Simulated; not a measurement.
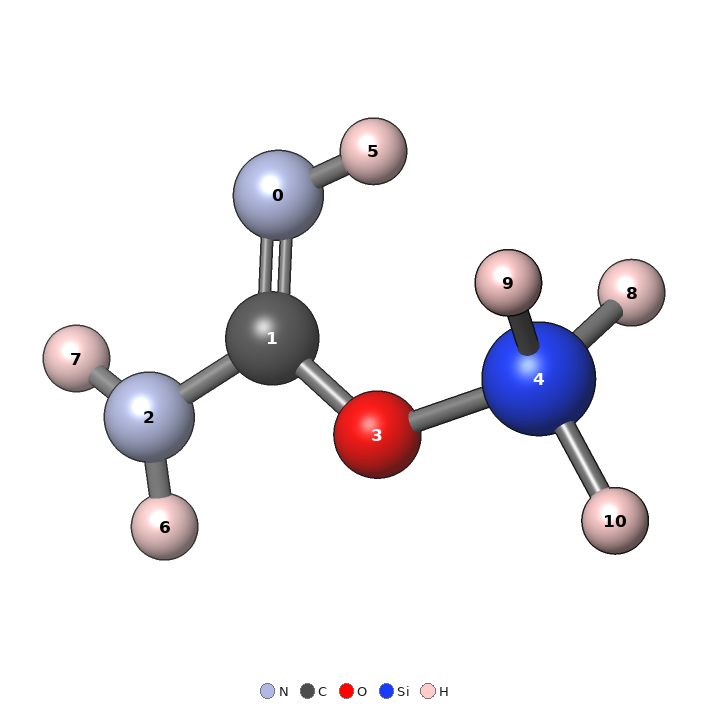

Starting geometry of the run. Atoms are numbered from 0, in the order of the input.

Input file:

```yaml
crystal:
  periodic: [false, false, false]
  atoms:
    - {symbol: N, position_ang: [1.212096, 0.341046, 1.071065]}
    - {symbol: C, position_ang: [0.489654, -0.544211, 0.521329]}
    - {symbol: N, position_ang: [0.630890, -1.869110, 0.806098]}
    - {symbol: O, position_ang: [-0.474500, -0.368610, -0.418814]}
    - {symbol: Si, position_ang: [-0.867953, 1.106936, -1.079175]}
    - {symbol: H, position_ang: [1.040363, 1.277499, 0.723303]}
    - {symbol: H, position_ang: [-0.148722, -2.467305, 0.600536]}
    - {symbol: H, position_ang: [1.167446, -2.077107, 1.629322]}
    - {symbol: H, position_ang: [-1.336432, 2.041087, -0.024968]}
    - {symbol: H, position_ang: [0.305354, 1.695820, -1.770975]}
    - {symbol: H, position_ang: [-1.952898, 0.806953, -2.036920]}
basis:
  gaussian: {orbitals: "6-31G*"}
magnetization: {spin_polarized: true, initial_magnetization: 0}
hamiltonian: {xc: {name: BLYP}, dispersion: d4}
md: {timestep: 0.5 fs, n_steps: 30, ensemble: nvt_nose_hoover, temperature: 300, initial_velocities: maxwell_boltzmann, seed: 753}
```

Command:

```sh
dft run in.yaml --threads 4 --pin off --events-out ev --progress --plain --max-ram 10444MiB
```

Result (its end):

```
mean field -14037.10790159 eV, -515.8542006901 hartree, gradient 2.3e-5 eV, S^2 0.000000; 1 other end points of the search recorded, 0 dependent functions left out
the calculation of the forces begins
reference -14037.10822913 eV, -515.8542127267 hartree; 24, 24 occupied and 67, 67 virtual orbitals, 1132 factors
md step    30: t =    15.00 fs  T =   233.5 K  F+E_penalty+E_count = -14037.58541104 eV  E_kin = 0.271658 eV  conserved = -14037.31519241 eV  (33 SCF iters, 3 dispersion substeps)
Total energy: -14037.58573858 eV, -515.8717608754 hartree
Atom 0 at     1.269249     0.344993     1.110469 Å, force    -0.553222     0.410201    -0.828746 eV/Å
Atom 1 at     0.493664    -0.533429     0.557937 Å, force     0.102573    -0.807998    -0.417485 eV/Å
Atom 2 at     0.648641    -1.906353     0.833267 Å, force    -0.128784    -0.482933     1.077940 eV/Å
Atom 3 at    -0.489802    -0.426023    -0.484534 Å, force     0.494954     1.034328     0.639394 eV/Å
Atom 4 at    -0.898856     1.146787    -1.092962 Å, force    -0.045922    -0.668853     0.184678 eV/Å
Atom 5 at     1.251141     1.275360     0.618153 Å, force    -0.119734    -0.714469     0.475034 eV/Å
Atom 6 at    -0.186745    -2.514162     0.801007 Å, force     0.121009     0.643377    -0.361224 eV/Å
Atom 7 at     1.167997    -2.143435     1.709082 Å, force    -0.171766     0.705644    -0.821879 eV/Å
Atom 8 at    -1.515533     2.063648    -0.093466 Å, force     0.079084    -0.040683     0.232547 eV/Å
Atom 9 at     0.284484     1.792804    -1.696016 Å, force     0.308200     0.162715    -0.056823 eV/Å
Atom 10 at    -1.910958     0.937854    -2.152526 Å, force    -0.086392    -0.241329    -0.123436 eV/Å
Dipole moment:    -0.308242    -0.073214    -0.022114 e Å
```

Self-consistency was reached.

Time and hardware: the calculation behind this (11 atoms in its input) took 28 s of wall time on 4 threads of Intel Xeon Platinum 8581C. The host was shared with other jobs. The program was a development build.
